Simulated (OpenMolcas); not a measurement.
Run report: C₃H₁₁NV, excited-state calculation (part 1 of 4)

C₃H₁₁NV (V(NH2)Me3), multiplicity 2, SMILES [CH3][V]([CH3])([CH3])[NH2], computed with MC-PDFT (ftPBE)/ANO-RCC-VDZ, DKH2 (OpenMolcas 26.06).

The geometry comes from this level: GFN2-xTB.

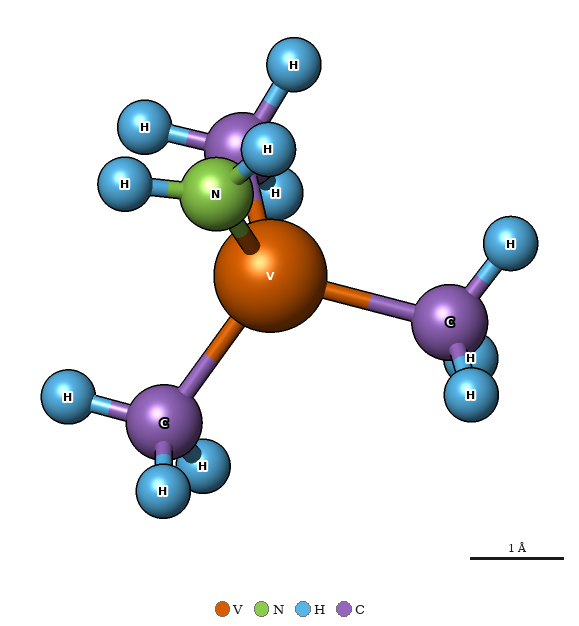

The structure (ball-and-stick view, seen on its broad side). Sticks mark near contacts. Bond lengths as drawn: C–H 1.09 to 1.10 Å, C–V 2.00 to 2.02 Å, H–N 1.02 Å and N–V 1.74 Å.

**Input**
```
&GATEWAY
  BasisSet
  V.ANO-RCC-VDZ....
  V1 0.085980 -0.083050 0.242360 angstrom
  End of Basis
  BasisSet
  N.ANO-RCC-VDZ....
  N2 -0.083820 0.071810 1.966750 angstrom
  End of Basis
  BasisSet
  H.ANO-RCC-VDZ....
  H3 -0.934630 -0.168590 2.474990 angstrom
  H4 0.620920 0.405780 2.623750 angstrom
  H6 1.824170 0.063650 -1.665030 angstrom
  H7 2.491890 -0.900040 -0.328100 angstrom
  H8 2.481830 0.871820 -0.227910 angstrom
  H10 -0.822590 1.580690 -1.479990 angstrom
  H11 -0.437640 2.494880 -0.006120 angstrom
  H12 -1.948260 1.570870 -0.108490 angstrom
  H14 -2.008060 -1.589060 -0.304580 angstrom
  H15 -0.561700 -2.600350 -0.118230 angstrom
  H16 -0.798550 -1.645480 -1.600080 angstrom
  End of Basis
  BasisSet
  C.ANO-RCC-VDZ....
  C5 1.915180 0.000460 -0.572980 angstrom
  C9 -0.889950 1.573250 -0.385200 angstrom
  C13 -0.934770 -1.646630 -0.511150 angstrom
  End of Basis
  RICD

&SEWARD
  Relativistic
  R02E00

&RASSCF
  FileOrb
  $CurrDir/step2.RasOrb
  Spin
  2
  Nactel
  1 0 0
  Inactive
  29
  Ras2
  5
  CIRoot
  5 5 1
  OrbListing
  Nothing

&MCPDFT
  KSDFT
  FT:PBE
```

Command:
```bash
export MOLCAS_MEM=1860
pymolcas step6.input > step6.log
```

**Log**
```
--- Start Module: gateway ---

                                              &GATEWAY

                       available to each process: 1.9 GB of memory, 1 thread

++    Symmetry information:
      ---------------------

                    Character Table for C1

                             E
                    a        1  x, y, xy, Rz, z, xz, Ry, yz, Rx, I
--

++    Basis set information:
      ----------------------

      Basis set label: V.ANO-RCC...5S4P2D.

      Electronic valence basis set:
      ------------------
      Associated Effective Charge  23.000000 au
      Associated Actual Charge     23.000000 au
      Nuclear Model: Point charge

      Shell  nPrim  nBasis  Cartesian Spherical Contaminant
         s      21       5        X
         p      15       4        X
         d      10       2                 X

      Basis set label: N.ANO-RCC...3S2P.

      Electronic valence basis set:
      ------------------
      Associated Effective Charge   7.000000 au
      Associated Actual Charge      7.000000 au
      Nuclear Model: Point charge

      Shell  nPrim  nBasis  Cartesian Spherical Contaminant
         s      14       3        X
         p       9       2        X

      Basis set label: H.ANO-RCC...2S.

      Electronic valence basis set:
      ------------------
      Associated Effective Charge   1.000000 au
      Associated Actual Charge      1.000000 au
      Nuclear Model: Point charge

      Shell  nPrim  nBasis  Cartesian Spherical Contaminant
         s       8       2        X

      Basis set label: C.ANO-RCC...3S2P.

      Electronic valence basis set:
      ------------------
      Associated Effective Charge   6.000000 au
      Associated Actual Charge      6.000000 au
      Nuclear Model: Point charge

      Shell  nPrim  nBasis  Cartesian Spherical Contaminant
         s      14       3        X
         p       9       2        X
--

++    Molecular structure info:
      -------------------------

                    ************************************************
                    **** Cartesian Coordinates / bohr, angstrom ****
                    ************************************************

     Center  Label                x              y              z                     x              y              z
        1      V1               0.162479      -0.156942       0.457994              0.085980      -0.083050       0.242360
        2      N2              -0.158397       0.135701       3.716619             -0.083820       0.071810       1.966750
        3      H3              -1.766195      -0.318589       4.677053             -0.934630      -0.168590       2.474990
        4      H4               1.173369       0.766813       4.958169              0.620920       0.405780       2.623750
        5      H6               3.447182       0.120281      -3.146451              1.824170       0.063650      -1.665030
        6      H7               4.708990      -1.700829      -0.620019              2.491890      -0.900040      -0.328100
        7      H8               4.689979       1.647501      -0.430687              2.481830       0.871820      -0.227910
        8      H10             -1.554470       2.987071      -2.796776             -0.822590       1.580690      -1.479990
        9      H11             -0.827020       4.714640      -0.011565             -0.437640       2.494880      -0.006120
       10      H12             -3.681678       2.968514      -0.205016             -1.948260       1.570870      -0.108490
       11      H14             -3.794683      -3.002888      -0.575573             -2.008060      -1.589060      -0.304580
       12      H15             -1.061459      -4.913949      -0.223422             -0.561700      -2.600350      -0.118230
       13      H16             -1.509041      -3.109507      -3.023713             -0.798550      -1.645480      -1.600080
       14      C5               3.619166       0.000869      -1.082775              1.915180       0.000460      -0.572980
       15      C9              -1.681762       2.973012      -0.727923             -0.889950       1.573250      -0.385200
       16      C13             -1.766459      -3.111680      -0.965934             -0.934770      -1.646630      -0.511150

                    *************************************************
                    **** InterNuclear Distances / bohr, angstrom ****
                    *************************************************

     Atom centers         bohr        angstrom
    4 H4        2 N2      1.927005        1.019727
    3 H3        2 N2      1.927129        1.019793
   15 C9       10 H12     2.067151        1.093889
   15 C9        9 H11     2.068096        1.094389
   16 C13      11 H14     2.068311        1.094503
   14 C5        7 H8      2.069603        1.095187
   15 C9        8 H10     2.072806        1.096882
   16 C13      12 H15
   14 C5        6 H7      2.073074        1.097024
   16 C13      13 H16     2.073819        1.097418
   14 C5        5 H6      2.074269        1.097656
    4 H4        3 H3      3.146134        1.664862
    2 N2        1 V1      3.287436        1.739636
   13 H16      11 H14     3.350958        1.773251
   10 H12       9 H11     3.351933        1.773766
   10 H12       8 H10     3.352995        1.774329
   12 H15      11 H14     3.353607        1.774652
    7 H8        6 H7      3.353733        1.774719
    7 H8        5 H6      3.354447        1.775097
    9 H11       8 H10     3.357242        1.776576
    6 H7        5 H6      3.360276        1.778182
   13 H16      12 H15     3.361245        1.778694
   14 C5        1 V1      3.787817        2.004427
   16 C13       1 V1      3.805108        2.013576
   15 C9        1 V1      3.821548        2.022276
    3 H3        1 V1      4.641807        2.456338
    4 H4        1 V1      4.703913        2.489203
    8 H10       1 V1      4.840068        2.561254
   13 H16       1 V1      4.861471        2.572580
    5 H6        1 V1      4.884480        2.584756
    6 H7        1 V1      4.921023        2.604093
    7 H8        1 V1      4.954193        2.621646
   12 H15       1 V1      4.958979        2.624179
   11 H14       1 V1      4.982650        2.636705
    9 H11       1 V1      4.993185        2.642280
   10 H12       1 V1      4.998559        2.645124
   15 C9        2 N2      5.488617        2.904451
--

            Nuclear Potential Energy            321.45167727 au

--- Stop Module: gateway /rc=_RC_ALL_IS_WELL_ ---
--- Module gateway spent 1 second ---

--- Start Module: seward ---

                                              &SEWARD

                       available to each process: 1.9 GB of memory, 1 thread

               SEWARD will generate:
                  Multipole Moment integrals up to order  2
                  Kinetic Energy integrals
                  Nuclear Attraction integrals (point charge)
                  One-Electron Hamiltonian integrals
                  Velocity integrals
                  Relativistic Douglas-Kroll-Hess integrals:
                    - Parametrization         : EXP
                    - DKH order of Hamiltonian: 2
                    - DKH order of Properties : 0
                         - multipole moment operators
                         - electric potential operators
                         - contact operators
                  Orbital angular momentum around (  0.0708  -0.0677   0.3628 )
                  Velocity quadrupole around (  0.0708  -0.0677   0.3628 )
                  Atomic mean-field integrals
                  RI decomposed two-electron repulsion integrals stored Cholesky style
                   - acCD auxiliary basis
                   - CD Threshold:   1.00E-04

                   Integrals are discarded if absolute value <: 1.00E-14
                   Integral cutoff threshold is set to       <: 1.00E-16

            Nuclear Potential Energy            321.45167727 au

      Basis set specifications :
      Symmetry species         a
      Basis functions           85

--- Stop Module: seward /rc=_RC_ALL_IS_WELL_ ---
--- Module seward spent 2 seconds ---

--- Start Module: rasscf ---

                                              &RASSCF

                       available to each process: 1.9 GB of memory, 1 thread

      Header of the ONEINT file:
      --------------------------

      OrdInt status: non-squared

      Cartesian coordinates in angstrom:
      -----------------------------------------------------
      No.  Label        X            Y            Z
      -----------------------------------------------------
       1   V1         0.08598000  -0.08305000   0.24236000
       2   N2        -0.08382000   0.07181000   1.96675000
       3   H3        -0.93463000  -0.16859000   2.47499000
       4   H4         0.62092000   0.40578000   2.62375000
       5   H6         1.82417000   0.06365000  -1.66503000
       6   H7         2.49189000  -0.90004000  -0.32810000
       7   H8         2.48183000   0.87182000  -0.22791000
       8   H10       -0.82259000   1.58069000  -1.47999000
       9   H11       -0.43764000   2.49488000  -0.00612000
      10   H12       -1.94826000   1.57087000  -0.10849000
      11   H14       -2.00806000  -1.58906000  -0.30458000
      12   H15       -0.56170000  -2.60035000  -0.11823000
      13   H16       -0.79855000  -1.64548000  -1.60008000
      14   C5         1.91518000   0.00046000  -0.57298000
      15   C9        -0.88995000   1.57325000  -0.38520000
      16   C13       -0.93477000  -1.64663000  -0.51115000
      -----------------------------------------------------
      Nuclear repulsion energy =  321.45167727

++    Wave function specifications:
      -----------------------------

      Number of closed shell electrons          58
      Number of electrons in active shells       1
      Max number of holes in RAS1 space          0
      Max nr of electrons in RAS3 space          0
      Number of inactive orbitals               29
      Number of active orbitals                  5
      Number of secondary orbitals              51
      Spin quantum number                      0.5
      State symmetry                             1
--

++    Orbital specifications:
      -----------------------

      Symmetry species                           1
                                                 a
      Frozen orbitals                            0
      Inactive orbitals                         29
      Active orbitals                            5
      RAS1 orbitals                              0
      RAS2 orbitals                              5
      RAS3 orbitals                              0
      Secondary orbitals                        51
      Deleted orbitals                           0
      Number of basis functions                 85
--

++    CI expansion specifications:
      ----------------------------

      Number of CSFs                             5
      Number of determinants                     5
      Number of root(s) required                 5
      Root chosen for geometry opt.              5
      CI roots used                              1     2     3     4     5
      weights                                0.200 0.200 0.200 0.200 0.200
      highest root included in the CI            5
      max. size of the explicit Hamiltonian      5
--

++    Optimization specifications:
      ----------------------------

      RASSCF algorithm: LK RI/DF
      Maximum number of macro iterations       200
      Maximum number of SX iterations          100
      Threshold for RASSCF energy            1.000E-08
      Threshold for max MO rotation          1.000E-01
      Threshold for max BLB element          1.000E-04
      Level shift parameter                  5.000E-01
      Make Quasi-Newton update
--

      The MO-coefficients are taken from the file:
      step2.RasOrb
      Title: RASSCF average (pseudo-natural) orbitals

      Total molecular charge    0.00

      ************************************************************************************************************************
      *                                            Wave function control section                                             *
      ************************************************************************************************************************

                                         RASSCF iterations: Energy and convergence statistics
                                         ----------------------------------------------------

          iter iter root      energy       change     param      element    value   shift minimum  type update hh:mm:ss
 Nr of preliminary CI iterations:   1
      Total energies have been shifted. Add                -1000.00 au
        1   1    3    0  -122.49720381    0.00E+00   1.24E-06   29  31 1  2.32E-06   0.54   0.00    SX    NO    0:00:00
        2   1    3    0  -122.49720381   -5.89E-11   1.01E-06   29  31 1  1.89E-06   0.54   0.00    SX    NO    0:00:00
        3   1    3    0  -122.49720381   -2.27E-11   8.08E-07   29  31 1  1.52E-06   0.54   0.00    SX    NO    0:00:00
        4   1    3    0  -122.49720381   -9.78E-12   6.54E-07   29  31 1  1.23E-06   0.54   0.00    SX    NO    0:00:00
      Convergence after  4 iterations
        5   1    3    0  -122.49720381   -8.64E-12   6.54E-07   29  31 1  9.91E-07   0.54   0.00    SX    NO    0:00:00

      ************************************************************************************************************************
                                                      Wave function printout:
                       occupation of active orbitals, and spin coupling of open shells (u,d: Spin up or down)
      ************************************************************************************************************************

      Note: transformation to natural orbitals
      has been made, which may change the order of the CSFs.

      printout of CI-coefficients larger than  0.05 for root  1
      energy=   -1122.547370
      conf/sym  11111     Coeff  Weight
             1  u0000   0.70794 0.50117
             2  0u000   0.32514 0.10572
             3  00u00  -0.07443 0.00554
             4  000u0   0.57363 0.32905
             5  0000u  -0.24191 0.05852

      printout of CI-coefficients larger than  0.05 for root  2
      energy=   -1122.526745
      conf/sym  11111     Coeff  Weight
             1  u0000   0.11056 0.01222
             2  0u000  -0.29881 0.08929
             3  00u00   0.77929 0.60729
             4  000u0   0.31791 0.10107
             5  0000u   0.43604 0.19013

      printout of CI-coefficients larger than  0.05 for root  3
      energy=   -1122.484070
      conf/sym  11111     Coeff  Weight
             1  u0000   0.50411 0.25413
             2  0u000   0.38415 0.14757
             3  00u00   0.15334 0.02351
             4  000u0  -0.67187 0.45141
             5  0000u   0.35125 0.12338

      printout of CI-coefficients larger than  0.05 for root  4
      energy=   -1122.474291
      conf/sym  11111     Coeff  Weight
             1  u0000  -0.37320 0.13928
             2  0u000   0.64094 0.41080
             3  00u00   0.53085 0.28180
             5  0000u  -0.40996 0.16807

      printout of CI-coefficients larger than  0.05 for root  5
      energy=   -1122.453542
      conf/sym  11111     Coeff  Weight
             1  u0000  -0.30527 0.09319
             2  0u000   0.49660 0.24661
             3  00u00  -0.28612 0.08186
             4  000u0   0.34413 0.11843
             5  0000u   0.67816 0.45990

      Natural orbitals and occupation numbers for root  1
      sym 1:   1.000000  -0.000000  -0.000000  -0.000000   0.000000

      Natural orbitals and occupation numbers for root  2
      sym 1:  -0.000000   0.000000   1.000000   0.000000   0.000000

      Natural orbitals and occupation numbers for root  3
      sym 1:   0.000000   0.000000   0.000000   1.000000  -0.000000

      Natural orbitals and occupation numbers for root  4
      sym 1:   0.000000   1.000000  -0.000000  -0.000000   0.000000

      Natural orbitals and occupation numbers for root  5
      sym 1:   0.000000   1.000000   0.000000   0.000000  -0.000000

      ************************************************************************************************************************
      *                                                    Final results                                                     *
      ************************************************************************************************************************

++    Final optimization conditions:
      ------------------------------
```

Timing: the OpenMolcas run behind this (16 atoms in its input) took 19 s on one thread of Arm Neoverse V1. The host was shared with other jobs, which can slow a run.
